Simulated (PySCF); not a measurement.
Ge₂H₉NSi (SMILES N[SiH]([GeH3])[GeH3])

The calculation's input:

```
{"job": {"kind": "uv", "xc": "PBE0", "basis": "def2-SVPD", "nstates": 8, "ntriplets": 3}, "charge": 0, "multiplicity": 1}
N      0.229990     1.922025     0.513662
Si    -0.062362     0.498460    -0.411560
Ge     1.764627    -0.986197    -0.439147
Ge    -1.987688    -0.468947     0.489351
H      1.093866     2.426632     0.395499
H     -0.071952     1.969487     1.473082
H     -0.291924     0.963446    -1.785972
H      3.031826    -0.361661    -0.956270
H      2.205088    -1.535073     0.890229
H      1.628506    -2.221453    -1.279515
H     -1.880810    -0.914230     1.921225
H     -2.464047    -1.706144    -0.210192
H     -3.199509     0.414140     0.503288
```

Command:

```sh
OMP_NUM_THREADS=1 python probes_run.py task.json out
```

Geometry: GFN2-xTB.

These are results of PySCF, PBE0/def2-SVPD, SCF density, gas phase, not measurements.

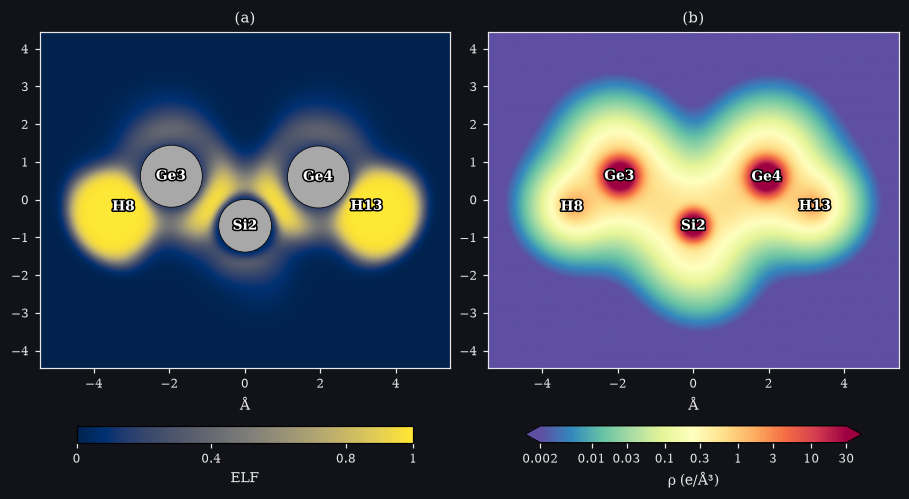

Figure 1. (a) electron localisation function; (b) total electron density on the plane of atoms Si2, Ge4 and H13. Grey discs cover the atomic cores in the ELF map.

### Interpret the plot.

Atoms in the plane: Si, Ge and H. Si–Ge (2.34 Å): ρ is about 0.65 e/Å³ halfway; the ELF peaks at about 0.95 between the atoms; localised, covalent bonding. Ge–H (1.50 Å): ρ at the midpoint is about 1.1 e/Å³; the ELF climbs to about 1 towards the hydrogen.

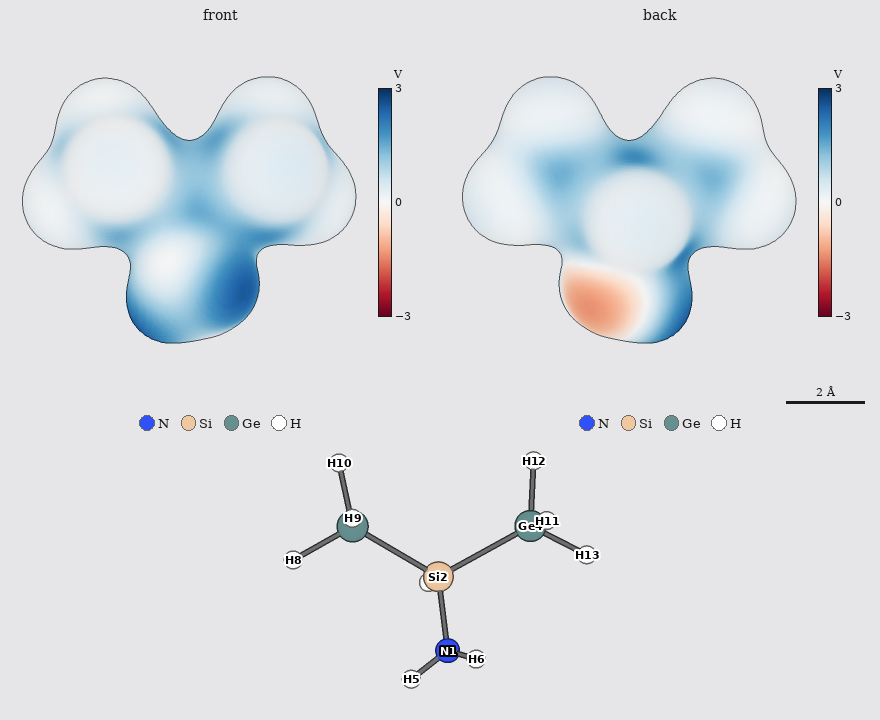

Figure 2. The molecular electrostatic potential painted on the density surface at 0.004 e/bohr³, seen from the front and from behind; the colour scale runs from red (negative) to blue (positive). The bare structure is drawn below in the same view.

### Where is the surface potential most negative and most positive?

The most negative region (about −1.2 V) lies over N1, the most positive (about +2.4 V) over H5 and H6. N1 is a likely acceptor of a hydrogen bond.

### What dipole moment does the calculation give?

Its dipole moment is 1.33 D.

Run time: the TDDFT PBE0/def2-SVPD run behind this (13 atoms in its input) took 44 s on one thread of Arm Neoverse V1, with a peak memory of 0.76 GiB. The host was shared, so the time is rough.
